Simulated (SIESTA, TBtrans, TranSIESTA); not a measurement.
## Pt(111) with the stacking steps -: electron transport, first of a series

Aim: the trend of the conductance over a series that starts from Pt(111) with the stacking steps -. The current runs along the third cell vector; the first and last atoms are layers of the leads.

Main program and level: SIESTA 5.4.2, TranSIESTA 5.4.2 and TBtrans 5.4.2; PBE, numerical atomic orbitals (DZP), PseudoDojo norm-conserving files converted to PSML; Green functions with half-infinite leads, in the first sound run; inputs show where later runs differ.

## Step 1: The structure

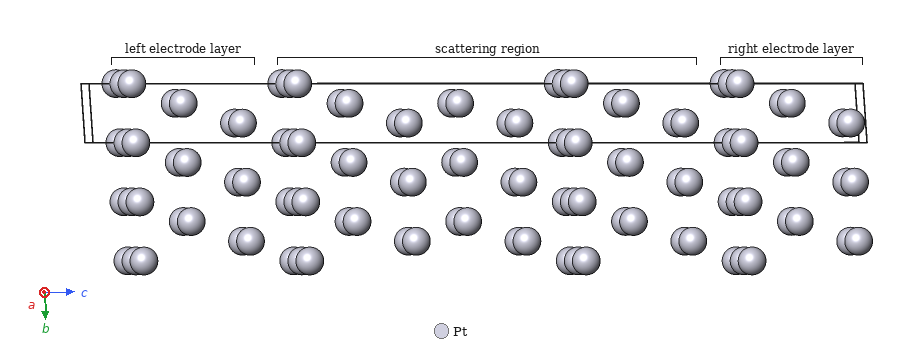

The cell as given, from the side, with the c axis across the page (platinum light grey). 2×3×1 cells are drawn. Some periodic images of atoms are drawn too.

The cell holds 14 atoms: 14 Pt. Its edges and angles: a = 2.807 Å, b = 2.807 Å, c = 32.089 Å, α = 90.0°, β = 90.0°, γ = 60.0°. Regions: left electrode layer, 3 atoms (3 Pt); scattering region, 8 atoms (8 Pt); right electrode layer, 3 atoms (3 Pt). The structure's axis is c.

Coordinates:

```cif
data_structure
_symmetry_space_group_name_H-M 'P 1'
_symmetry_Int_Tables_number 1
_cell_length_a 2.8072
_cell_length_b 2.8072
_cell_length_c 32.0891
_cell_angle_alpha 90.000
_cell_angle_beta 90.000
_cell_angle_gamma 60.000
_cell_volume 219.00
loop_
_atom_site_label
_atom_site_type_symbol
_atom_site_fract_x
_atom_site_fract_y
_atom_site_fract_z
_atom_site_occupancy
Pt1 Pt 0.00000 0.00000 0.03571 1
Pt2 Pt 0.33333 0.33333 0.10714 1
Pt3 Pt 0.66667 0.66667 0.17857 1
Pt4 Pt 0.00000 0.00000 0.25000 1
Pt5 Pt 0.33333 0.33333 0.32143 1
Pt6 Pt 0.66667 0.66667 0.39286 1
Pt7 Pt 0.33333 0.33333 0.46429 1
Pt8 Pt 0.66667 0.66667 0.53571 1
Pt9 Pt 0.00000 0.00000 0.60714 1
Pt10 Pt 0.33333 0.33333 0.67857 1
Pt11 Pt 0.66667 0.66667 0.75000 1
Pt12 Pt 0.00000 0.00000 0.82143 1
Pt13 Pt 0.33333 0.33333 0.89286 1
Pt14 Pt 0.66667 0.66667 0.96429 1
```

## Step 2: One principal layer of the lead

First the electrode alone: a periodic run of one principal layer, saved for the self-energies. Its Fermi level is the reference for all that follows.

ELEC.fdf

```
SystemLabel ELEC
NumberOfAtoms 3
NumberOfSpecies 1
%block ChemicalSpeciesLabel
  1 78 Pt
%endblock ChemicalSpeciesLabel
LatticeConstant 1.0 Ang
%block LatticeVectors
  2.807214 0.000000 0.000000
  1.403607 2.431119 0.000000
  0.000000 0.000000 6.876242
%endblock LatticeVectors
AtomicCoordinatesFormat Ang
%block AtomicCoordinatesAndAtomicSpecies
  0.000000 0.000000 1.146040 1
  1.403607 0.810373 3.438121 1
  2.807214 1.620746 5.730201 1
%endblock AtomicCoordinatesAndAtomicSpecies
XC.Functional GGA
XC.Authors PBE
PAO.BasisSize DZP
PAO.EnergyShift 0.01 Ry
PAO.SplitNorm 0.15
Mesh.Cutoff 300 Ry
ElectronicTemperature 300 K
Spin non-polarized
MaxSCFIterations 200
SCF.MustConverge true
SCF.DM.Tolerance 0.0001
SCF.H.Tolerance 0.001 eV
SCF.Mixer.Method Pulay
SCF.Mixer.Weight 0.05
SCF.Mixer.History 10
WriteMullikenPop 1
%block kgrid.MonkhorstPack
  10 0 0 0.0
  0 10 0 0.0
  0 0 14 0.0
%endblock kgrid.MonkhorstPack
Diag.ParallelOverK true
TS.HS.Save true
TS.DE.Save true
```

Command:

```sh
> OMP_NUM_THREADS=1 mpirun -n 4 siesta ELEC.fdf > s0.lead.out
```

The log of the run:

```text
[set-up: chosen lines alone; mixer, timer, moment and ruler lines and repeats of a warning are left out throughout]
                           *  WELCOME TO SIESTA  *
reinit: Reading from file ELEC.fdf
reinit: System Label: ELEC
Semicore shell(s) with  8 electrons included in the valence for Pt
%block PAO.Basis                 # Define Basis set
# WARNING: This information might be incomplete!
Pt                    5                    # Species label, number of l-shells
 n=5   0   1                         # n, l, Nzeta
   2.496
   1.000
 n=6   0   2                         # n, l, Nzeta
   6.393      4.658
   1.000      1.000
 n=5   1   1                         # n, l, Nzeta
   2.949
   1.000
 n=6   1   1                         # n, l, Nzeta
   6.393
   1.000
 n=5   2   2                         # n, l, Nzeta
   4.859      3.270
   1.000      1.000
%endblock PAO.Basis
siesta: System type = bulk
initatomlists: Number of atoms, orbitals, and projectors:      3    57    96
redata: Spin configuration                          = none
redata: Mesh Cutoff                                 =   300.0000 Ry
redata: Max. number of SCF Iter                     =      200
Total number of electrons:    54.000000
siesta: k-grid: Number of k-points = 760
Attempting to read DM from file... Failed...
InitMesh: MESH = 30 x 30 x 72 = 64800
InitMesh: Mesh cutoff (required, used) =   300.000   303.015 Ry
[...]
iscf     Eharris(eV)        E_KS(eV)     FreeEng(eV)     dDmax    Ef(eV) dHmax(eV)
   scf:    1   -10639.025993   -10650.736372   -10650.747019  1.023445  0.455549  9.499371
   scf:    2   -10653.330022   -10652.052214   -10652.062899  0.077589  0.201280  8.519301
   scf:    3   -10659.811767   -10657.428027   -10657.440196  0.589295 -2.031822  0.131422
   scf:    4   -10657.430746   -10657.431463   -10657.443515  0.017671 -1.957826  0.176178
   scf:    5   -10657.433207   -10657.432494   -10657.444636  0.011340 -2.027985  0.036030
   scf:    6   -10657.432469   -10657.432482   -10657.444622  0.000688 -2.023915  0.042425
   scf:    7   -10657.432508   -10657.432509   -10657.444699  0.002559 -2.039741  0.004994
   scf:    8   -10657.432510   -10657.432509   -10657.444699  0.000017 -2.039779  0.004961
   scf:    9   -10657.432507   -10657.432509   -10657.444700  0.000347 -2.042224  0.000069
mix: Pulay -- inversion failed, > SVD [rank/size] 4 / 8
   scf:   10   -10657.432509   -10657.432509   -10657.444700  0.000005 -2.042193  0.000004
SCF Convergence by DM+H criterion
max |DM_out - DM_in|         :     0.0000048059
max |H_out - H_in|      (eV) :     0.0000035567
SCF cycle converged after 10 iterations
[...]
siesta: E_KS(eV) =           -10657.4325
[...]
Max    0.000008    constrained
[...]
siesta: Final energy (eV):
siesta:  Band Struct. =   -1751.852910
siesta:       Kinetic =    3038.155146
siesta:       Hartree =    1595.820461
siesta:         Edftu =       0.000000
siesta:       Eso     =       0.000000
siesta:    Ext. field =       0.000000
siesta:         Exch. =   -1821.012935
siesta:         Corr. =    -117.728332
siesta:     Bulk bias =       0.000000
siesta:   Exch.-corr. =   -1938.741267
siesta:  Ion-electron =   -6591.899805
siesta:       Ion-ion =   -6760.767043
siesta:       Ekinion =       0.000000
siesta: D3 dispersion =       0.000000
siesta:         Total =  -10657.432509
siesta:         Fermi =      -2.042193
[...]
WARNING: BASIS_ENTHALPY and BASIS_HARRIS_ENTHALPY files are deprecated. They will be removed in future releases.
[...]
Mulliken Atomic Populations:
Atom #   charge [q] valence [e]  Species
     1     0.000000   18.000000  Pt
     2    -0.000000   18.000000  Pt
     3     0.000000   18.000000  Pt
--------------------
 Total     0.000000
[...]
Job completed
Job completed
```

The job ended after 9.8 s (4 MPI ranks of Arm Neoverse V1, shared host; peak memory 0.65 GiB).

Numbers from this step:

```yaml
free_energy: -10657.4447 eV
fermi_energy: -2.042 eV
orbitals: 57
largest_coupling_past_the_next_principal_layer: 0 eV
```

SIESTA lists orbital radii in bohr. The longest on the lead's atoms, 6.39 bohr, is 3.38 Å, so two such orbitals overlap up to 6.77 Å; the nearest atoms of layers two apart are 9.31 Å apart. The projectors of the pseudopotentials let the Hamiltonian reach a little farther than the overlap.

A principal layer may touch only the next one. The stored Hamiltonian has no element past the next layer.

## Step 3: The junction at zero bias, 14 atoms, case reversed stacking steps 1

This step: PBE, numerical atomic orbitals (DZP), PseudoDojo norm-conserving files converted to PSML; open system by non-equilibrium Green functions (TranSIESTA 5.4.2).

The scattering region is made self-consistent with the leads attached; the density comes from a contour in the complex plane, and the charge is free to flow in or out.

DEV.fdf

```
SystemLabel DEV
NumberOfAtoms 14
NumberOfSpecies 1
%block ChemicalSpeciesLabel
  1 78 Pt
%endblock ChemicalSpeciesLabel
LatticeConstant 1.0 Ang
%block LatticeVectors
  2.807214 0.000000 0.000000
  1.403607 2.431119 0.000000
  0.000000 0.000000 32.089128
%endblock LatticeVectors
AtomicCoordinatesFormat Ang
%block AtomicCoordinatesAndAtomicSpecies
  0.000000 0.000000 1.146040 1
  1.403607 0.810373 3.438121 1
  2.807214 1.620746 5.730201 1
  0.000000 0.000000 8.022282 1
  1.403607 0.810373 10.314363 1
  2.807214 1.620746 12.606443 1
  1.403607 0.810373 14.898524 1
  2.807214 1.620746 17.190604 1
  0.000000 0.000000 19.482685 1
  1.403607 0.810373 21.774765 1
  2.807214 1.620746 24.066846 1
  0.000000 0.000000 26.358927 1
  1.403607 0.810373 28.651007 1
  2.807214 1.620746 30.943088 1
%endblock AtomicCoordinatesAndAtomicSpecies
XC.Functional GGA
XC.Authors PBE
PAO.BasisSize DZP
PAO.EnergyShift 0.01 Ry
PAO.SplitNorm 0.15
Mesh.Cutoff 300 Ry
ElectronicTemperature 300 K
Spin non-polarized
MaxSCFIterations 200
SCF.MustConverge true
SCF.DM.Tolerance 0.002
SCF.H.Tolerance 0.03 eV
TS.SCF.DM.Tolerance 0.0001
TS.SCF.H.Tolerance 2.205e-04 Ry
SCF.Mixer.Method Pulay
SCF.Mixer.Weight 0.05
SCF.Mixer.History 10
WriteMullikenPop 1
%block kgrid.MonkhorstPack
  10 0 0 0.0
  0 10 0 0.0
  0 0 2 0.0
%endblock kgrid.MonkhorstPack
%block TS.Elecs
  Left
  Right
%endblock TS.Elecs
%block TS.Elec.Left
  HS ELEC.TSHS
  DM-init bulk
  chemical-potential Left
  semi-inf-direction -A3
  electrode-position 1
  bulk true
  Eta 0.0001 eV
  Out-of-core true
  tbt.Out-of-core false
%endblock TS.Elec.Left
%block TS.Elec.Right
  HS ELEC.TSHS
  DM-init bulk
  chemical-potential Right
  semi-inf-direction +A3
  electrode-position end -1
  bulk true
  Eta 0.0001 eV
  Out-of-core true
  tbt.Out-of-core false
%endblock TS.Elec.Right
%block TS.ChemPots
  Left
  Right
%endblock TS.ChemPots
%block TS.ChemPot.Left
  mu V/2
  contour.eq
    begin
      C-Left
      T-Left
    end
%endblock TS.ChemPot.Left
%block TS.Contour.C-Left
  part circle
  from -120.0 eV + V/2 to -10 kT + V/2
  points 40
  method g-legendre
%endblock TS.Contour.C-Left
%block TS.Contour.T-Left
  part tail
  from prev to inf
  points 10
  method g-fermi
%endblock TS.Contour.T-Left
%block TS.ChemPot.Right
  mu -V/2
  contour.eq
    begin
      C-Right
      T-Right
    end
%endblock TS.ChemPot.Right
%block TS.Contour.C-Right
  part circle
  from -120.0 eV - V/2 to -10 kT - V/2
  points 40
  method g-legendre
%endblock TS.Contour.C-Right
%block TS.Contour.T-Right
  part tail
  from prev to inf
  points 10
  method g-fermi
%endblock TS.Contour.T-Right
TS.Elecs.Neglect.Principal true
TS.Contours.Eq.Pole 2.5 eV
%block TS.Contours.nEq
  neq
%endblock TS.Contours.nEq
%block TS.Contour.nEq.neq
  part line
  from -|V|/2 - 5 kT to |V|/2 + 5 kT
  delta 0.02 eV
  method mid-rule
%endblock TS.Contour.nEq.neq
Diag.ParallelOverK true
SaveElectrostaticPotential true
DM.UseSaveDM true
SolutionMethod transiesta
TS.Voltage 0 eV
TS.SCF.dQ.Converge false
TS.Contours.nEq.Eta 0.005 eV
```

Command:

```sh
> OMP_NUM_THREADS=1 mpirun -n 4 siesta DEV.fdf > s0.scf0.out
```

The log of the run:

```text
[set-up: chosen lines alone; mixer, timer, moment and ruler lines and repeats of a warning are left out throughout]
                           *  WELCOME TO SIESTA  *
reinit: Reading from file DEV.fdf
reinit: System Label: DEV
Semicore shell(s) with  8 electrons included in the valence for Pt
# WARNING: This information might be incomplete!
siesta: System type = bulk
initatomlists: Number of atoms, orbitals, and projectors:     14   266   448
redata: Spin configuration                          = none
redata: Mesh Cutoff                                 =   300.0000 Ry
redata: Max. number of SCF Iter                     =      200
Total number of electrons:   252.000000
siesta: k-grid: Number of k-points = 116
Electrode: Left has very few k-points in the semi-infinite direction, at least 20 is recommended.
ts: Voltage                                         =    0.0000 Volts
ts: Electronic temperature                          =  300.000000 K
ts: Solution method                                 =    BTD
ts:           >> Electrodes <<
ts: >> Left
ts:   Semi-infinite direction for electrode         = negative wrt. E3
ts:   Chemical shift                                =    0.000000 eV
ts:   Electronic temperature                        =  300.000000 K
ts:   Bulk H, S in electrode region                 =    T
ts: >> Right
ts:   Semi-infinite direction for electrode         = positive wrt. E3
ts:   Chemical shift                                =    0.000000 eV
ts:   Electronic temperature                        =  300.000000 K
ts:   Bulk H, S in electrode region                 =    T
ts:            >> Residual contour <<
ts:    Number of poles                              =   16
ts:          >> Equilibrium contour <<
 Left principal cell is perfect!
 Right principal cell is perfect!
Attempting to read DM, EDM from TSDE file... Failed...
Attempting to read DM from file... Failed...
transiesta: Initialization run using siesta
InitMesh: MESH = 30 x 30 x 360 = 324000
InitMesh: Mesh cutoff (required, used) =   300.000   347.849 Ry
[...]
iscf     Eharris(eV)        E_KS(eV)     FreeEng(eV)     dDmax    Ef(eV) dHmax(eV)
   scf:    1   -49648.712986   -49703.350627   -49703.407647  1.024893  0.453031 12.040747
   scf:    2   -49656.805280   -49690.519971   -49690.577098  0.131348  0.130407 87.024507
   scf:    3   -49381.424968   -49565.375472   -49565.430548  0.087504  0.269835221.662780
   scf:    4   -49695.398824   -49649.825510   -49649.883859  0.136460 -0.036526133.829649
   scf:    5   -49759.231551   -49717.694034   -49717.753415  0.436096 -2.493340 60.922353
   scf:    6   -49735.230071   -49734.388287   -49734.447217  0.125327 -3.244841  3.653347
   scf:    7   -49734.230195   -49734.364384   -49734.423352  0.003262 -3.251548  4.128831
   scf:    8   -49734.566896   -49734.539496   -49734.598981  0.010631 -3.212786  1.968371
   scf:    9   -49734.549862   -49734.547773   -49734.607426  0.002705 -3.209827  1.992132
   scf:   10   -49734.558355   -49734.555144   -49734.614956  0.003005 -3.199421  1.571511
   scf:   11   -49734.484783   -49734.533934   -49734.594348  0.008112 -3.213240  2.317862
   scf:   12   -49734.566115   -49734.564955   -49734.625340  0.004192 -3.240465  0.445250
   scf:   13   -49734.566274   -49734.565769   -49734.626485  0.002266 -3.268508  0.317919
   scf:   14   -49734.565837   -49734.565921   -49734.626815  0.001319 -3.290649  0.040685
   scf:   15   -49734.565953   -49734.565941   -49734.626822  0.000281 -3.287344  0.073342
   scf:   16   -49734.565944   -49734.565944   -49734.626834  0.000203 -3.289501  0.045726
   scf:   17   -49734.565953   -49734.565955   -49734.626863  0.000272 -3.291902  0.017464
SCF Convergence by DM+H criterion
max |DM_out - DM_in|         :     0.0002715122
max |H_out - H_in|      (eV) :     0.0174644202
SCF cycle converged after 17 iterations
[...]
*  WELCOME TO TRANSIESTA  *
[...]
transiesta: Initializing bulk DM in electrodes.
[...]
transiesta: Charge distribution, target =    252.00000
Total charge                  [Q]  :    251.99976
Device                        [D]  :    143.52309
Left                          [E1] :    53.52241
Left                 / device [C1] :     0.47808
Right                         [E2] :    53.52241
Right                / device [C2] :     0.47619
Other                         [O]  :      0.47759
Excess charge                [dQ]  : -2.39643E-04
ts-q:         D        E1        C1        E2        C2         dQ
ts-q:   143.394    53.522     0.480    53.522     0.478 -0.125E+00
[...]
iscf     Eharris(eV)        E_KS(eV)     FreeEng(eV)     dDmax    Ef(eV) dHmax(eV)
ts-scf:    1   -57094.902997   -57096.000099   -57096.000099  0.006370 -3.291902  6.612992
ts-q:   146.961    53.522     0.571    53.522     0.583  0.364E+01
ts-scf:    2   -56522.397673   -57018.644902   -57018.644902  0.145392 -3.291902173.168940
ts-q:   143.553    53.522     0.472    53.522     0.477  0.237E-01
ts-scf:    3   -57084.634917   -57096.048728   -57096.048728  0.143643 -3.291902  5.492336
ts-q:   143.555    53.522     0.481    53.522     0.468  0.266E-01
ts-scf:    4   -57096.288968   -57096.273678   -57096.273678  0.005044 -3.291902  2.031161
ts-q:   143.543    53.522     0.477    53.522     0.478  0.204E-01
ts-scf:    5   -57096.467492   -57096.380188   -57096.380188  0.004535 -3.291902  0.871767
ts-q:   143.533    53.522     0.477    53.522     0.476  0.801E-02
ts-scf:    6   -57096.257647   -57096.325287   -57096.325287  0.001094 -3.291902  0.800601
ts-q:   143.529    53.522     0.478    53.522     0.477  0.687E-02
ts-scf:    7   -57096.402973   -57096.365192   -57096.365192  0.000614 -3.291902  0.360439
ts-q:   143.525    53.522     0.477    53.522     0.477  0.874E-03
ts-scf:    8   -57096.293960   -57096.333296   -57096.333296  0.000525 -3.291902  0.106536
ts-q:   143.524    53.522     0.477    53.522     0.477  0.842E-03
ts-scf:    9   -57096.342685   -57096.338011   -57096.338011  0.000169 -3.291902  0.103643
ts-q:   143.526    53.522     0.478    53.522     0.477  0.259E-02
ts-scf:   10   -57096.392106   -57096.364034   -57096.364034  0.000596 -3.291902  0.171092
ts-q:   143.521    53.522     0.479    53.522     0.477  0.993E-04
ts-scf:   11   -57096.477273   -57096.422348   -57096.422348  0.001538 -3.291902  0.067890
ts-q:   143.523    53.522     0.479    53.522     0.478  0.242E-02
ts-scf:   12   -57096.445431   -57096.432491   -57096.432491  0.000157 -3.291902  0.056941
ts-q:   143.522    53.522     0.479    53.522     0.478  0.109E-02
ts-scf:   13   -57096.440357   -57096.437267   -57096.437267  0.000187 -3.291902  0.008216
ts-q:   143.522    53.522     0.478    53.522     0.478  0.846E-03
ts-scf:   14   -57096.434063   -57096.435817   -57096.435817  0.000260 -3.291902  0.006745
ts-q:   143.522    53.522     0.478    53.522     0.478  0.844E-03
ts-scf:   15   -57096.435225   -57096.435522   -57096.435522  0.000037 -3.291902  0.007410
ts-q:   143.523    53.522     0.479    53.522     0.478  0.981E-03
ts-scf:   16   -57096.416186   -57096.425768   -57096.425768  0.000155 -3.291902  0.001891
ts-q:   143.523    53.522     0.478    53.522     0.478  0.950E-03
ts-scf:   17   -57096.424651   -57096.425229   -57096.425229  0.000041 -3.291902  0.001280
SCF Convergence by DM+H criterion
max |DM_out - DM_in|         :     0.0000407152
max |H_out - H_in|      (eV) :     0.0012802997
     Q(TS) - Q(dev)          :     0.0009503654
SCF cycle converged after 17 iterations
[...]
siesta: E_KS(eV) =           -49734.6038
[...]
Max    0.263234    constrained
[...]
Max    0.160373    constrained
[...]
transiesta: Charge distribution, target =    252.00000
Total charge                  [Q]  :    252.00095
Device                        [D]  :    143.52253
Left                          [E1] :    53.52241
Left                 / device [C1] :     0.47849
Right                         [E2] :    53.52241
Right                / device [C2] :     0.47752
Other                         [O]  :      0.47759
Excess charge                [dQ]  :  9.50365E-04
[...]
siesta: Final energy (eV):
siesta:  Band Struct. =   -8490.434993
siesta:       Kinetic =   14178.772292
siesta:       Hartree =    7132.202680
siesta:         Edftu =       0.000000
siesta:       Eso     =       0.000000
siesta:    Ext. field =       0.000000
siesta:         Exch. =   -8498.167291
siesta:         Corr. =    -549.400850
siesta:     Bulk bias =       0.000000
siesta:   Exch.-corr. =   -9047.568142
siesta:  Ion-electron =  -30447.975152
siesta:       Ion-ion =  -31550.035460
siesta:       Ekinion =       0.000000
siesta: D3 dispersion =       0.000000
siesta:         Total =  -49734.603782
ts:         E-dN  =       0.000000
ts:     Band Stru =   -4852.777803
ts:       Kinetic =    8109.541709
ts:      Ion-elec =  -31740.566016
ts:         Total =  -57096.425229
siesta:         Fermi =      -3.291902
siesta: Atomic forces (eV/Ang):
siesta:      1   -0.000000   -0.000000   -0.003172
siesta:      2    0.000000    0.000000    0.002741
siesta:      3   -0.000007   -0.000004    0.263234
siesta:      4   -0.000001   -0.000001   -0.003336
siesta:      5   -0.000001   -0.000001   -0.160373
siesta:      6    0.000007    0.000005   -0.146847
siesta:      7   -0.000007   -0.000005    0.152046
siesta:      8    0.000001    0.000001    0.155933
siesta:      9    0.000003    0.000002   -0.027706
siesta:     10    0.000002    0.000001   -0.008647
siesta:     11    0.000004    0.000002    0.020011
siesta:     12    0.000000   -0.000000   -0.242595
siesta:     13   -0.000000    0.000000   -0.005147
siesta:     14    0.000000   -0.000000    0.003248
siesta: ----------------------------------------
siesta:    Tot    0.000000    0.000000   -0.000609
[...]
WARNING: BASIS_ENTHALPY and BASIS_HARRIS_ENTHALPY files are deprecated. They will be removed in future releases.
[...]
Mulliken Atomic Populations:
Atom #   charge [q] valence [e]  Species
     1     0.000000   18.000000  Pt
     2     0.000004   17.999996  Pt
     3    -0.000452   18.000452  Pt
     4     0.000006   17.999994  Pt
     5     0.005780   17.994220  Pt
     6    -0.005705   18.005705  Pt
     7    -0.005808   18.005808  Pt
     8     0.005757   17.994243  Pt
     9    -0.000242   18.000242  Pt
    10    -0.000149   18.000149  Pt
    11    -0.000178   18.000178  Pt
    12     0.000040   17.999960  Pt
    13    -0.000004   18.000004  Pt
    14     0.000000   18.000000  Pt
--------------------
 Total    -0.000950
[...]
Job completed
Job completed
```

Wall time 2.2 min (4 MPI ranks); peak memory 0.88 GiB.

Numbers from this step:

| Property | Result |
| --- | --- |
| orbitals | 266 |
| excess charge of the open region | 9.50e-4 e |

The open region is not held to a fixed charge; it ends 9.5e-4 electron over neutrality, which is small.

(Part 1 of 4 ends here.)

[Logs are printed without paths, hosts, clocks, repeated set-up lines and the standing remarks that a program may print on its own settings, such as how far it seeks lower states.]

[Hosts, paths, dates, database ids (printed as entryN), source tags and the programs' standing remarks are cut or masked in the printed files.]

[The hand estimate by Mott's formula is printed only where it lies within 25 % of the full integral.]
